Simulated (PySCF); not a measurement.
# Run report: C3H8OSSi, excited-state calculation

The run: excited-state calculation of C3H8OSSi. Method and program: TDDFT CAM-B3LYP/def2-SVPD, vertical, gas phase, core orbitals frozen in the response (PySCF 2.14.0).

The geometry comes from this level: GFN2-xTB. It belongs to a series of runs on one base structure; here: H on O replaced by CH3.

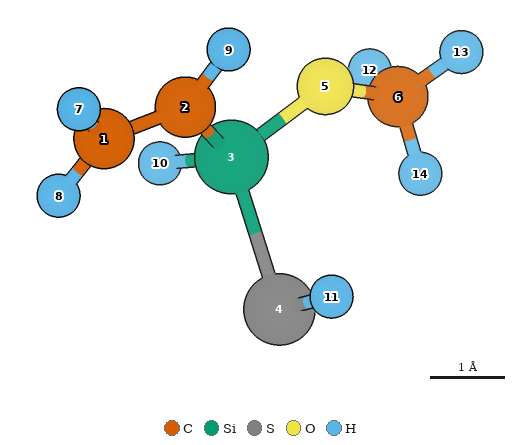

*The structure (ball-and-stick view, seen at a tilt; atoms are numbered from 1 in the order of the input).*

**Input**
```
{"job": {"kind": "uv", "xc": "CAM-B3LYP", "basis": "def2-SVPD", "nstates": 8, "ntriplets": 3}, "charge": 0, "multiplicity": 1}
C      2.793675    -0.099215     0.316024
C      1.529588    -0.254869     0.672689
Si     0.094335    -0.158603    -0.526690
S     -0.160106     1.848406    -1.312981
O     -1.167369    -0.547794     0.412697
C     -2.533260    -0.465154     0.121946
H      3.607003    -0.152059     1.022950
H      3.073225     0.090974    -0.707163
H      1.295740    -0.446208     1.712075
H      0.205460    -0.945961    -1.747383
H     -0.057195     2.468743    -0.146765
H     -2.841773    -1.317024    -0.487361
H     -3.078738    -0.478549     1.065665
H     -2.761262     0.456840    -0.417870
```

The first line tells a small driver script what to run in PySCF; the rest is the geometry in Å.

Launched with:
```bash
OMP_NUM_THREADS=1 python <driver script> task.json out
```

**What the program printed**
```
coarse grid: 12552 points
cycle   1  E = -881.4467996902  dE =  6.236e-01  |g| = 6.620e-01  |ddm| = 5.431e+00
cycle   2  E = -881.4041093807  dE =  4.269e-02  |g| = 8.564e-01  |ddm| = 1.654e+00
cycle   3  E = -881.5379370463  dE = -1.338e-01  |g| = 8.311e-02  |ddm| = 8.010e-01
cycle   4  E = -881.5394568147  dE = -1.520e-03  |g| = 2.712e-02  |ddm| = 2.006e-01
cycle   5  E = -881.5396697676  dE = -2.130e-04  |g| = 3.790e-03  |ddm| = 6.314e-02
cycle   6  E = -881.5396735485  dE = -3.781e-06  |g| = 2.003e-03  |ddm| = 1.030e-02
final grid: 111480 points
cycle   7  E = -881.6547192774  dE = -2.348e-05  |g| = 3.772e-03  |ddm| = 5.070e-02
cycle   8  E = -881.6547188247  dE =  4.528e-07  |g| = 4.103e-03  |ddm| = 1.115e-02
cycle   9  E = -881.6547228038  dE = -3.979e-06  |g| = 4.795e-04  |ddm| = 5.288e-03
cycle  10  E = -881.6547228595  dE = -5.568e-08  |g| = 1.330e-04  |ddm| = 7.807e-04
cycle  11  E = -881.6547228639  dE = -4.407e-09  |g| = 3.340e-05  |ddm| = 2.749e-04
cycle  12  E = -881.6547228641  dE = -2.340e-10  |g| = 1.363e-05  |ddm| = 6.315e-05
```

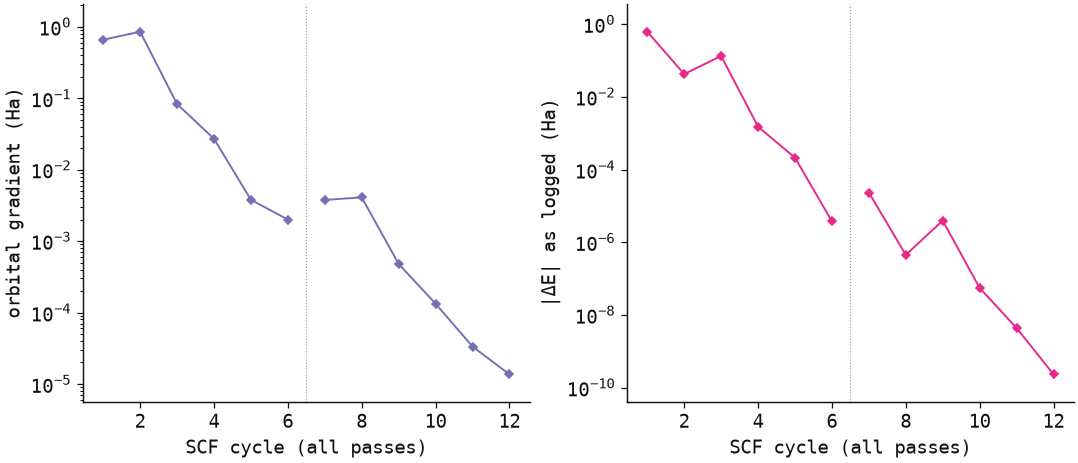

*Convergence of the self-consistent field: orbital gradient and size of the energy change against the SCF cycle. The dotted line marks the change from a coarse to the final integration grid.*

The first 6 cycles use a coarse grid, the final grid takes over at cycle 7, and the field converges after 12 cycles in all.

```
converged SCF energy = -881.6547228641

Static polarisability (au): isotropic 86.560, principal 72.092 85.068 102.522

Singlet excitations
state   eV       nm        f      main configurations
  1   6.1240    202.5   0.06937   H->L 0.87
  2   6.3557    195.1   0.00404   H->L+1 0.40, H->L+4 0.38
  3   6.7274    184.3   0.00932   H-3->L 0.51, H-4->L 0.13, H-1->L 0.09
  4   6.9636    178.0   0.10874   H-1->L 0.59, H-3->L 0.12, H->L+2 0.12
  5   7.0832    175.0   0.08392   H->L+2 0.28, H-1->L 0.26, H->L+1 0.16
  6   7.2781    170.4   0.07823   H->L+2 0.23, H->L+3 0.16, H-2->L 0.16
  7   7.4505    166.4   0.13717   H-2->L 0.56, H-1->L+1 0.11, H->L+3 0.11
  8   7.5504    164.2   0.02046   H-1->L+2 0.41, H->L+3 0.15, H-1->L+3 0.12

Triplet excitations (Tamm-Dancoff, eV): 4.2295 5.8143 5.9414
```

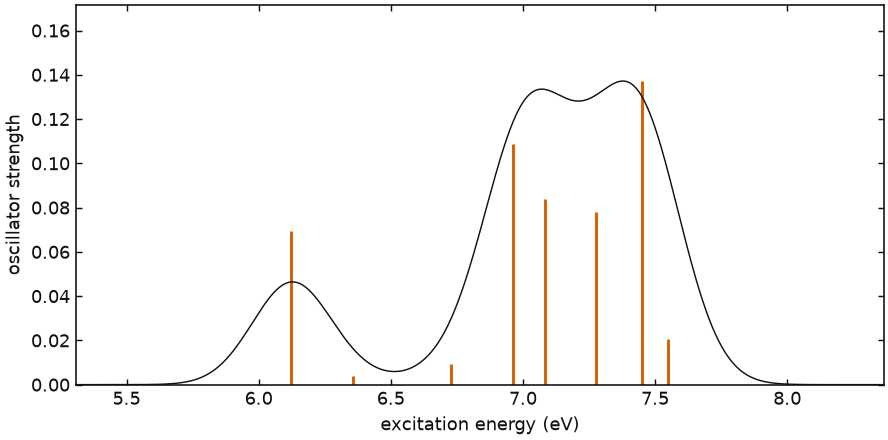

*Computed excitations as sticks (degenerate states added up, dark ones marked on the axis), with a Gaussian envelope of 0.35 eV full width at half maximum, scaled to the tallest.*

Of the 8 states the lowest lies at 6.12 eV (f = 0.069); the strongest line is at 7.45 eV, or 166 nm (f = 0.137).

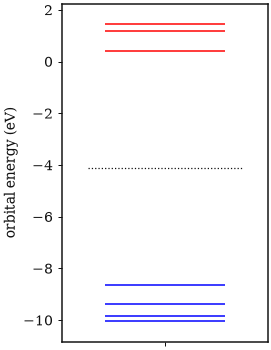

*Orbital energies near the frontier; the dotted line parts filled from empty levels, and levels within 0.02 eV of each other stand side by side.*

Highest filled −8.66 eV, lowest empty 0.39 eV, 9.05 eV apart.

**Results in brief**

| quantity | value |
| --- | --- |
| outcome | converged |
| total energy | −881.654723 hartree |
| HOMO | −8.66 eV |
| LUMO | 0.39 eV |
| dipole moment | 1.04 D |
| mean polarisability | 86.56 a.u. |
| lowest singlet excitation | 6.12 eV |
| hardware | 1 CPU thread, shared host |
| wall time | 77 s |
| peak memory | 0.91 GiB |

Hardware: one thread of Intel Xeon at 2.5 GHz. The machine was shared with other jobs.
